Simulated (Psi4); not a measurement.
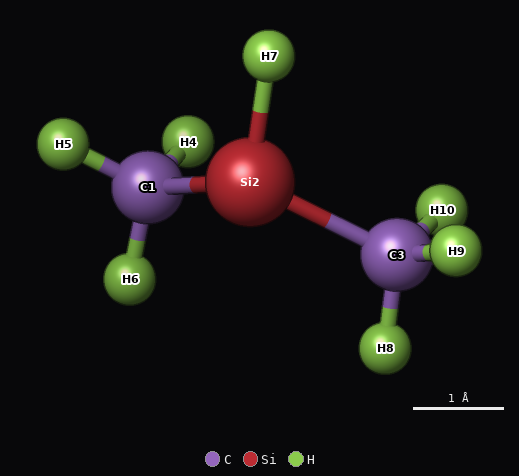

**Figure 1.** The starting structure (ball-and-stick view, seen at a tilt; atoms are numbered from 1 in the order of the input). Bond lengths as drawn: C–H 1.09 to 1.10 Å, C–Si 1.88 Å and H–Si 1.49 Å.

# Run report: C2H7Si, molecular dynamics (part 1 of 3)

System: C2H7Si, multiplicity 2, SMILES C[SiH]C.
Method: MP2/pcseg-1, UHF (Psi4 1.11).

The geometry comes from this level: PBE0-D4/def2-TZVP (4 decimals).

Input (run_ase.py):
```python
import numpy as np
from ase.calculators.psi4 import Psi4
from ase.io import read
from ase import units
from ase.md.velocitydistribution import MaxwellBoltzmannDistribution, Stationary
from ase.md.verlet import VelocityVerlet

atoms = read('c2h7si.sdf')
calc = Psi4(atoms=atoms, method='mp2', basis='pcseg-1', memory='1600MB', num_threads=1, charge=0, multiplicity=2, label='psi4-calc', reference='uhf')
calc.psi4.set_options({'freeze_core': 'true'})
atoms.calc = calc

MaxwellBoltzmannDistribution(atoms, temperature_K=1000.0, rng=np.random.default_rng(693))
Stationary(atoms)
dyn = VelocityVerlet(atoms, 0.25 * units.fs)
def show():
    ep, ek = atoms.get_potential_energy(), atoms.get_kinetic_energy()
    print(f'step {dyn.nsteps:3d}  Epot {ep:14.6f}  Ekin {ek:9.6f}  Etot {ep + ek:14.6f} eV  T {atoms.get_temperature():7.1f} K')
dyn.attach(show)
dyn.run(25)
```

File c2h7si.sdf:
```

     RDKit          3D

 10  9  0  0  0  0  0  0  0  0999 V2000
   -1.0653    0.7290   -0.8762 C   0  0  0  0  0  0  0  0  0  0  0  0
    0.5795    0.6764    0.0263 Si  0  0  0  0  0  3  0  0  0  0  0  0
    0.7450   -0.8633    1.0868 C   0  0  0  0  0  0  0  0  0  0  0  0
   -1.1737   -0.1437   -1.5290 H   0  0  0  0  0  0  0  0  0  0  0  0
   -1.1454    1.6253   -1.4945 H   0  0  0  0  0  0  0  0  0  0  0  0
   -1.8991    0.7279   -0.1704 H   0  0  0  0  0  0  0  0  0  0  0  0
    1.7071    0.7520   -0.9522 H   0  0  0  0  0  0  0  0  0  0  0  0
   -0.0435   -0.9050    1.8418 H   0  0  0  0  0  0  0  0  0  0  0  0
    1.7081   -0.8846    1.6006 H   0  0  0  0  0  0  0  0  0  0  0  0
    0.6703   -1.7650    0.4696 H   0  0  0  0  0  0  0  0  0  0  0  0
  2  1  1  0
  3  2  1  0
  4  1  1  0
  5  1  1  0
  6  1  1  0
  7  2  1  0
  8  3  1  0
  9  3  1  0
 10  3  1  0
M  RAD  1   2   2
M  END
$$$$
```

Run on 1 thread of Intel Xeon (Granite Rapids), 64 GiB of memory available, shared host.

Launch command:
```bash
python run_ase.py
```

What the program printed:
```
gradient() will perform analytic gradient computation.
    For method 'MP2', SCF Algorithm Type (re)set to DISK_DF.

   => Loading Basis Set <=

    Name: PCSEG-1
    Role: ORBITAL
    Keyword: BASIS

         ---------------------------------------------------------
                                   SCF
                              UHF Reference
                        1 Threads,   1525 MiB Core
         ---------------------------------------------------------

  ==> Geometry <==

    Molecular point group: c1
    Full point group: C1

    Geometry (in Angstrom), charge = 0, multiplicity = 2:

       Center              X                  Y                   Z               Mass
    ------------   -----------------  -----------------  -----------------  -----------------
         C           -1.283050359167     0.481985088485    -0.966684773652    12.000000000000
         SI           0.373199070987     0.350478577267    -0.000100958328    27.976926534650
         C            0.568357065000    -1.112987433167     1.021878360932    12.000000000000
         H           -1.440234004019    -0.487862920263    -1.469686952591     1.007825032230
         H           -1.271430782930     1.262224144667    -1.741536557892     1.007825032230
         H           -2.207126426244     0.629481633105    -0.414248470399     1.007825032230
         H            1.407756969780     0.573939087761    -1.038773343627     1.007825032230
         H           -0.125376175039    -0.936306683859     1.862371536782     1.007825032230
         H            1.542990101601    -1.245605605378     1.637393487090     1.007825032230
         H            0.243254462483    -2.011815083624     0.510102286057     1.007825032230

  Running in c1 symmetry.

  Rotational constants: A =      0.69264  B =      0.19321  C =      0.16295 [cm^-1]
  Rotational constants: A =  20764.74122  B =   5792.24011  C =   4885.24701 [MHz]
  Nuclear repulsion =  105.583497561485842

  Charge       = 0
  Multiplicity = 2
  Electrons    = 33
  Nalpha       = 17
  Nbeta        = 16

  ==> Algorithm <==

  SCF Algorithm Type is DISK_DF.
  DIIS enabled.
  MOM disabled.
  Fractional occupation disabled.
  Guess Type is SAD.
  Energy threshold   = 1.00e-10
  Density threshold  = 1.00e-10
  Integral threshold = 1.00e-12

  ==> Primary Basis <==

  Basis Set: PCSEG-1
    Blend: PCSEG-1
    Number of shells: 41
    Number of basis functions: 81
    Number of Cartesian functions: 84
    Spherical Harmonics?: true
    Max angular momentum: 2

   => Loading Basis Set <=

    Name: (PCSEG-1 AUX)
    Role: JKFIT
    Keyword: DF_BASIS_SCF

  ==> Integral Setup <==

  ==> DiskDFJK: Density-Fitted J/K Matrices <==

    J tasked:                  Yes
    K tasked:                  Yes
    wK tasked:                  No
    Integrals threads:           1
    Memory [MiB]:             1144
    Algorithm:                Core
    Integral Cache:           SAVE
    Schwarz Cutoff:          1E-12
    Fitting Condition:       1E-10

   => Auxiliary Basis Set <=

  Basis Set: (PCSEG-1 AUX)
    Blend: DEF2-UNIVERSAL-JKFIT
    Number of shells: 130
    Number of basis functions: 404
    Number of Cartesian functions: 473
    Spherical Harmonics?: true
    Max angular momentum: 4

  Minimum eigenvalue in the overlap matrix is 1.0626573721E-02.
  Reciprocal condition number of the overlap matrix is 1.9147404448E-03.
    Using symmetric orthogonalization.

  ==> Pre-Iterations <==

  SCF Guess: Superposition of Atomic Densities via on-the-fly atomic UHF (no occupation information).

   -------------------------
    Irrep   Nso     Nmo
   -------------------------
     A         81      81
   -------------------------
    Total      81      81
   -------------------------

  ==> Iterations <==

                           Total Energy        Delta E     RMS |[F,P]|

   @DF-UHF iter SAD:  -367.92680296051674   -3.67927e+02   0.00000e+00
   @DF-UHF iter   1:  -368.51554234178190   -5.88739e-01   5.66997e-03 ADIIS/DIIS
   @DF-UHF iter   2:  -368.63158456646210   -1.16042e-01   2.46089e-03 ADIIS/DIIS
   @DF-UHF iter   3:  -368.65425174886980   -2.26672e-02   4.66639e-04 ADIIS/DIIS
   @DF-UHF iter   4:  -368.65623476727757   -1.98302e-03   7.92036e-05 DIIS
   @DF-UHF iter   5:  -368.65630535831627   -7.05910e-05   2.73258e-05 DIIS
   @DF-UHF iter   6:  -368.65631554390944   -1.01856e-05   9.88260e-06 DIIS
   @DF-UHF iter   7:  -368.65631702409490   -1.48019e-06   2.90669e-06 DIIS
   @DF-UHF iter   8:  -368.65631712305668   -9.89618e-08   1.11379e-06 DIIS
   @DF-UHF iter   9:  -368.65631713643256   -1.33759e-08   4.48198e-07 DIIS
   @DF-UHF iter  10:  -368.65631713925234   -2.81977e-09   2.06602e-07 DIIS
   @DF-UHF iter  11:  -368.65631713998221   -7.29869e-10   7.13839e-08 DIIS
   @DF-UHF iter  12:  -368.65631714006588   -8.36735e-11   2.26337e-08 DIIS
   @DF-UHF iter  13:  -368.65631714007350   -7.61702e-12   7.35540e-09 DIIS
   @DF-UHF iter  14:  -368.65631714007418   -6.82121e-13   3.16368e-09 DIIS
   @DF-UHF iter  15:  -368.65631714007463   -4.54747e-13   1.46923e-09 DIIS
   @DF-UHF iter  16:  -368.65631714007429    3.41061e-13   5.50175e-10 DIIS
   @DF-UHF iter  17:  -368.65631714007441   -1.13687e-13   1.60173e-10 DIIS
   @DF-UHF iter  18:  -368.65631714007463   -2.27374e-13   5.45032e-11 DIIS
  Energy and wave function converged.

  ==> Post-Iterations <==

   @Spin Contamination Metric:   3.207392285E-03
   @S^2 Expected:                7.500000000E-01
   @S^2 Observed:                7.532073923E-01
   @S   Expected:                5.000000000E-01
   @S   Observed:                5.000000000E-01

    Orbital Energies [Eh]
    ---------------------

    Alpha Occupied:

       1A    -68.736425     2A    -11.210302     3A    -11.201544
       4A     -6.109112     5A     -4.231181     6A     -4.221475
       7A     -4.220680     8A     -0.967722     9A     -0.930467
      10A     -0.665975    11A     -0.588069    12A     -0.560199
      13A     -0.544217    14A     -0.535151    15A     -0.467147
      16A     -0.444009    17A     -0.297132

    Alpha Virtual:

      18A      0.143276    19A      0.147934    20A      0.182138
      21A      0.192070    22A      0.217489    23A      0.231997
      24A      0.237800    25A      0.248344    26A      0.254145
      27A      0.324757    28A      0.356530    29A      0.418095
      30A      0.465320    31A      0.515521    32A      0.519718
      33A      0.640397    34A      0.655387    35A      0.716042
      36A      0.733367    37A      0.785154    38A      0.844031
      39A      0.861519    40A      0.887478    41A      0.895363
      42A      0.904343    43A      0.916634    44A      0.939129
      45A      0.952453    46A      0.988335    47A      1.182596
      48A      1.223497    49A      1.257066    50A      1.297501
      51A      1.633947    52A      1.662313    53A      1.691476
      54A      1.742118    55A      2.093754    56A      2.170499
      57A      2.187505    58A      2.197148    59A      2.223531
      60A      2.244153    61A      2.261245    62A      2.274704
      63A      2.292900    64A      2.305100    65A      2.435864
      66A      2.445946    67A      2.455348    68A      2.507570
      69A      2.745054    70A      2.835224    71A      2.862659
      72A      2.905035    73A      2.967900    74A      2.973309
      75A      3.003522    76A      3.271109    77A      3.337399
      78A      3.527992    79A      3.583975    80A      3.590405
      81A      3.615360

    Beta Occupied:

       1A    -68.730193     2A    -11.209931     3A    -11.201194
       4A     -6.100479     5A     -4.217464     6A     -4.216573
       7A     -4.208001     8A     -0.959960     9A     -0.927386
      10A     -0.629677    11A     -0.576476    12A     -0.556803
      13A     -0.536738    14A     -0.532666    15A     -0.459964
      16A     -0.436445

    Beta Virtual:

      17A      0.072765    18A      0.151023    19A      0.162360
      20A      0.192508    21A      0.198458    22A      0.229927
      23A      0.236220    24A      0.249438    25A      0.256747
      26A      0.268304    27A      0.352194    28A      0.399142
      29A      0.426536    30A      0.478339    31A      0.532455
      32A      0.538585    33A      0.657550    34A      0.663274
      35A      0.727613    36A      0.745182    37A      0.790837
      38A      0.847261    39A      0.865573    40A      0.891630
      41A      0.897943    42A      0.915540    43A      0.935816
      44A      0.955562    45A      0.975444    46A      1.017356
      47A      1.193813    48A      1.231526    49A      1.262696
      50A      1.300071    51A      1.636717    52A      1.665085
      53A      1.694982    54A      1.745291    55A      2.095249
      56A      2.171707    57A      2.190285    58A      2.199743
      59A      2.225827    60A      2.247973    61A      2.262864
      62A      2.277252    63A      2.293647    64A      2.306567
      65A      2.437739    66A      2.448005    67A      2.457389
      68A      2.509885    69A      2.747099    70A      2.837502
      71A      2.863927    72A      2.906960    73A      2.969201
      74A      2.974288    75A      3.004396    76A      3.272159
      77A      3.338412    78A      3.529090    79A      3.584771
      80A      3.591789    81A      3.616143

    Final Occupation by Irrep:
              A
    DOCC [    16 ]
    SOCC [     1 ]
    NA   [    17 ]
    NB   [    16 ]

  @DF-UHF Final Energy:  -368.65631714007463

   => Energetics <=

    Nuclear Repulsion Energy =            105.5834975614858422
    One-Electron Energy =                -717.0488708466682510
    Two-Electron Energy =                 242.8090561451078031
    Total Energy =                       -368.6563171400746342

  UHF NO Occupations:
  HONO-2 :   15  A 1.9998219
  HONO-1 :   16  A 1.9988030
  HONO-0 :   17  A 1.0000000
  LUNO+0 :   18  A 0.0011970
  LUNO+1 :   19  A 0.0001781
  LUNO+2 :   20  A 0.0001047
  LUNO+3 :   21  A 0.0000807

Computation Completed

Properties will be evaluated at   0.000000,   0.000000,   0.000000 [a0]

Properties computed using the SCF density matrix

 Multipole Moments:

 ------------------------------------------------------------------------------------
     Multipole            Electronic (a.u.)      Nuclear  (a.u.)        Total (a.u.)
 ------------------------------------------------------------------------------------

 L = 1.  Multiply by 2.5417464519 to convert [e a0] to [Debye]
 Dipole X            :          1.5219344           -1.7263378           -0.2044034
 Dipole Y            :          1.7278603           -2.0697403           -0.3418800
 Dipole Z            :          0.8033318           -0.6134616            0.1898702
 Magnitude           :                                                    0.4412634

 ------------------------------------------------------------------------------------

	total time  =          1 seconds =       0.02 minutes
  Constructing Basis Sets for DFOCC...

   => Loading Basis Set <=

    Name: (PCSEG-1 AUX)
    Role: JKFIT
    Keyword: DF_BASIS_SCF

   => Loading Basis Set <=

    Name: (PCSEG-1 AUX)
    Role: RIFIT
    Keyword: DF_BASIS_CC
```

Time and hardware: the Psi4 run behind this (10 atoms in its input) took 68 s of wall time on one thread of Intel Xeon 6975P-C (Granite Rapids). The machine was shared with other jobs, which can slow a run.
